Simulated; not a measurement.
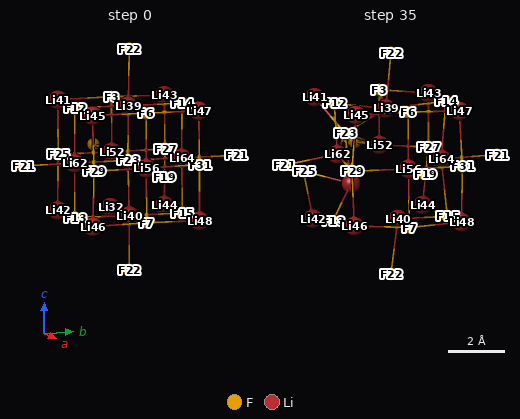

The structure of a defect cell of composition F31Li33 (cell charge −2) before (left) and after (right) a relaxation, at one scale.

A ball-and-stick model of the atoms within 4.2 Å of the atom that moves most (axes of the cell of the calculation (origin shifted)), seen slightly off an axis.

The atoms of the start lie slightly off their symmetric places, so part of the fall in energy undoes that.

Theory: DFT, PBEsol, PAW, plane waves. (plane-wave cutoff 420 eV; k-point mesh 1 × 1 × 1; mesh shifted by (0.25, 0.25, 0.25); no spin polarisation; atoms relaxed in a fixed cell; force threshold 0.03 eV/Å; at most 80 steps)

Describe what moved and what it gained.

Answer. After 35 geometry steps the energy has fallen by 4.879 eV per cell of the calculation. Largest force component: 1.4 eV/Å at the start, 0.019 eV/Å at the end. F23 moves most: 1.95 Å along [−3 −3 2]. Largest moves by element: F 1.95 Å, Li 1.73 Å. The cell doesn't change. Some distances before and after: F23–Li41 3.459 → 1.717 Å, F23–Li40 1.997 → 3.625 Å, F23–Li56 1.985 → 3.610 Å, F23–Li64 2.033 → 3.568 Å. New bonds form, among them: F13–Li32 (2.83 → 1.90 Å), F23–Li32 (2.82 → 1.81 Å), F23–Li41 (3.46 → 1.72 Å), F25–Li32 (2.81 → 1.90 Å). Bonds break, among them: F23–Li40 (2.00 → 3.62 Å), F23–Li56 (1.99 → 3.61 Å), F23–Li64 (2.03 → 3.57 Å), F25–Li41 (1.97 → 2.73 Å). Among the angles between lasting bonds that change: F21–Li62–F23 179.8° → 110.5°, F19–Li52–F23 177.4° → 110.1°, F23–Li62–F29 87.9° → 154.8°. The run took 18 s on 1 × NVIDIA GB200 with 8 threads of Arm Neoverse-V2, peak memory 1.6 GiB.

Limits of the set-up: the periodic images lie only 8.0 Å apart, so the values are limited by the cell's size; the cell is charged, on a uniform background, and energies carry no finite-size correction.
